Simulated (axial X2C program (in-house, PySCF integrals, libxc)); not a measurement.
# Relativistic diatomic calculation, with input and output: TaP⁺

TaP⁺, single determinant with Ω = 1/2. Computed at this level: PBE0, two-component X2C with atomic mean-field Coulomb and Gaunt terms, Ta dyall-cv3z, P dyall-v3z (cores contracted) (axial X2C program (in-house, PySCF integrals, libxc)).

## Input
```
{"zs": [73, 15], "q": 1, "bas": ["dyall-cv3z", "dyall-v3z"], "levels": ["PBE0", "HF", "r2SCAN0"], "cc": true, "r0": 2.28, "thr": -1.0, "nmax": 90, "npts": 10, "nst": 2, "ntry": 6}
```

The line is the task of a batch: nuclear charges, charge, bases, the levels to run, a first guess of the distance and further settings. This report covers PBE0 with spin-orbit coupling. The log is that of the reference distance 2.136 Å, started from orbitals converged before.

Hardware: 1 thread of Arm Neoverse V1, 24 GiB of memory available, shared host.

The run was one of a batch that the task file lists, launched with:
```bash
python <driver script> task.json out
```

## Log
```
two-component X2C + atomic mean field  PBE0
basis functions 231  fitting functions 1197  grid points 5079
iter        total energy     max residual
   1     -15945.220700221     2.20e-05
   2     -15945.220700223     5.67e-06
converged
one-electron -22390.95541221  Coulomb 6531.31285048  exact exchange -84.46165807  xc functional -258.99930059  nuclear repulsion 271.27764324  atomic mean-field constant -13.39482307
```

## The points of the curve

| R (Å) | E (hartree) | dipole (D; origin at the first atom, positive when the second is positive) | highest filled (eV) | lowest empty (eV) |
| --- | --- | --- | --- | --- |
| 2.008 | −15945.214146 | −0.72 | −12.45 | −9.99 |
| 2.072 | −15945.220181 | −0.68 | −12.45 | −10.01 |
| 2.136 | −15945.220700 | −0.62 | −12.42 | −10.04 |
| 2.211 | −15945.216262 | −0.49 | −12.34 | −10.09 |
| 2.285 | −15945.212624 | −0.14 | −12.09 | −9.95 |

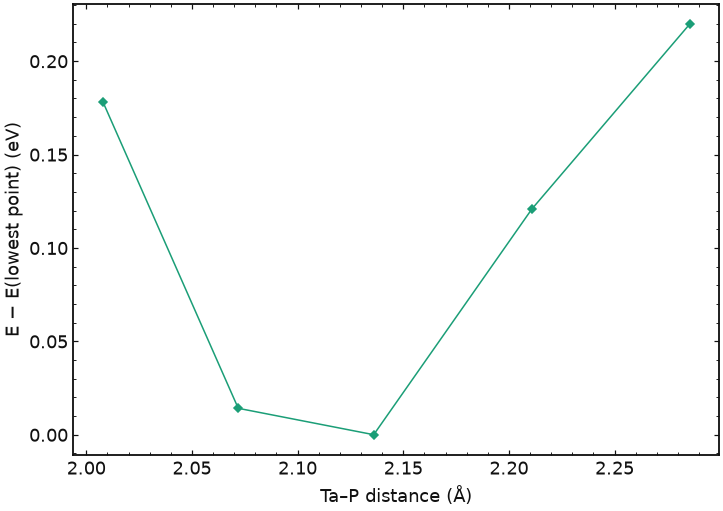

Fig. 1: Energy at 5 bond lengths, for one set of occupations held fixed; the line joins the points. The lowest point is at 2.14 Å; the points are too few or too rough near it for spectroscopic constants. The lowest point lies 3.36 eV below Ta⁺ + P.

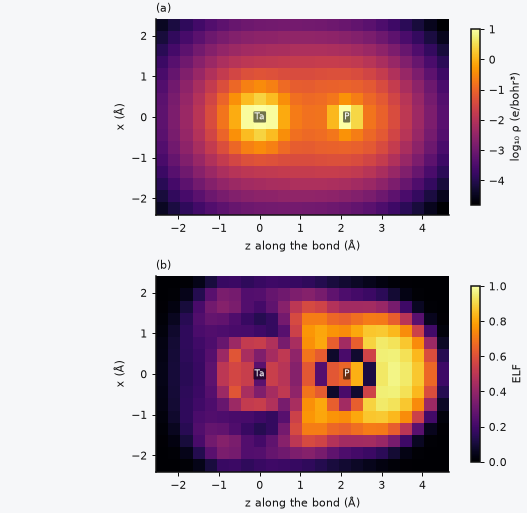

Fig. 2: (a) electron density on a logarithmic scale; (b) electron localisation function, in a plane that holds the axis, at 2.14 Å, on points 0.3 Å apart (one half computed, the other mirrored); the structure near the nuclei is finer than these points.

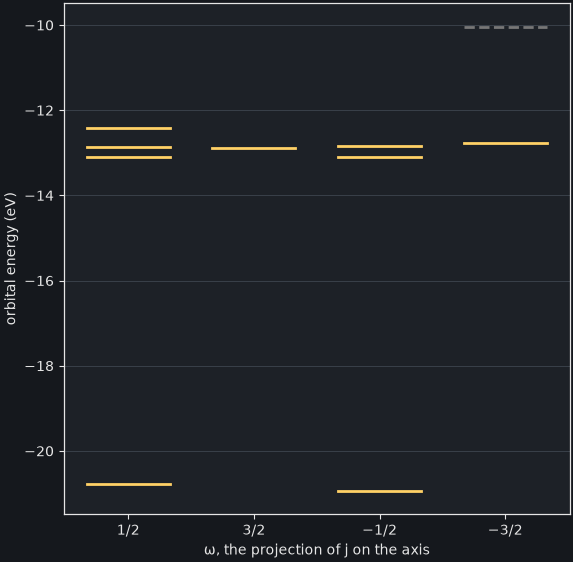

Fig. 3: Orbital energies near the frontier at 2.14 Å, filled (solid) and empty (dashed). The highest filled spinor (1/2; 43 % Ta s, 42 % Ta d) lies at −12.42 eV, the lowest empty one (−3/2; 93 % Ta d, 4 % P p) at −10.04 eV.

## Results in brief

- outcome: converged
- wall time: 17 s
- peak memory: 0.65 GiB

## Notes

Caveats: curve is not smooth near the minimum; 5 of the 10 points asked for were kept.
